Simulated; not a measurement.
# Electronic density of states of amorphous Hg₃₂S₂₅Se₇

Amorphous Hg₃₂S₂₅Se₇. The cell has 64 atoms. It was melted and quenched with a classical force field, then relaxed with the functional used here. Calculated with the PBE functional (a plane-wave cutoff of 420 eV and the Γ point alone). The curves show what each element contributes.

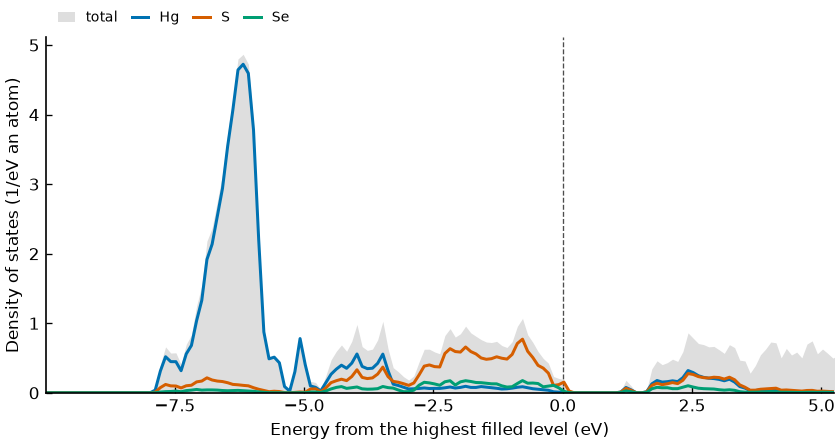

The gap between the highest filled and the lowest empty level is 1.2 eV. Only the Γ point was run; other k-points may narrow this a little. The uppermost 1.5 eV of filled states are mostly S p (about 70 %), then Se p (20 %). The coloured curves come from projections on atomic orbitals, which miss part of the empty states. PBE as a rule gives too small a gap. Spin–orbit coupling is left out. This cell is one sample of the disorder; single levels at the edges of the gap, and with them its width, differ from sample to sample.

Measured cost: 33 s on 4 threads of Intel Xeon Platinum 8488C (Sapphire Rapids), shared host (SCF and DOS, PBE, Hg32Se7S25, 64 atoms, k-mesh 1×1×1, cutoff 420 eV).
